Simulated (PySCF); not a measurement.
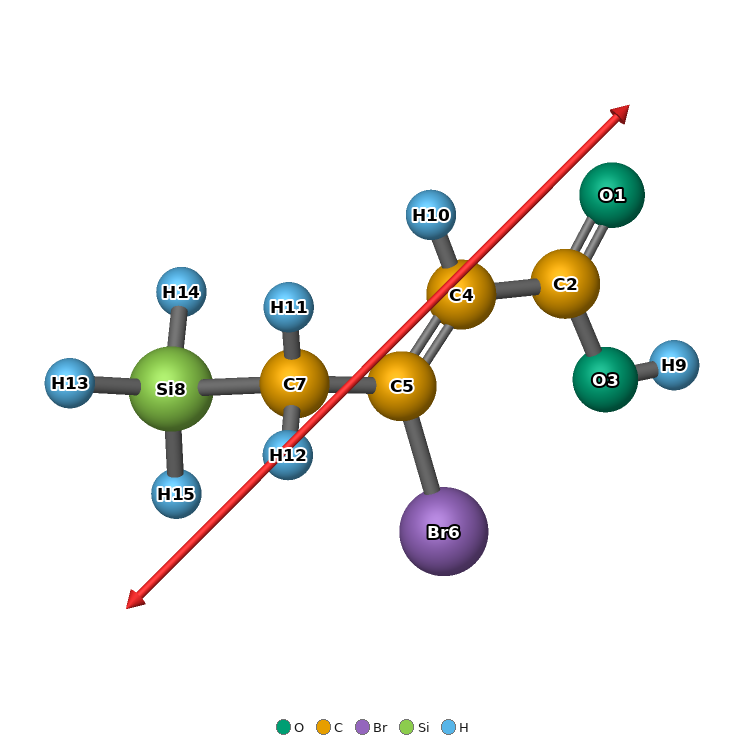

The double arrow shows the direction of the transition dipole to excited singlet state 3 (its length means nothing). The geometry was computed by an optimisation with GFN2-xTB. No frequency run is at hand to confirm it as a minimum. Method: TDDFT PBE0/def2-SVPD, vertical, gas phase, core orbitals frozen in the response (PySCF 2.14.0).

Question: Where does the transition lie, and how strong is it?

Answer: 5.30 eV (234 nm), oscillator strength 0.36, mainly HOMO → LUMO (weight 0.91); transition dipole 4.24 D.

The geometry is semi-empirical. Around Br, Si such bond lengths and angles can be off by a tenth of an ångström or more and by several degrees, and values that hang on the shape move with them.

Run time: the TDDFT PBE0/def2-SVPD run behind this (15 atoms in its input) needed 69 s of wall time on one thread of Arm Neoverse V1, with a peak memory of 0.98 GiB. The host was shared with other jobs, which can slow a run.
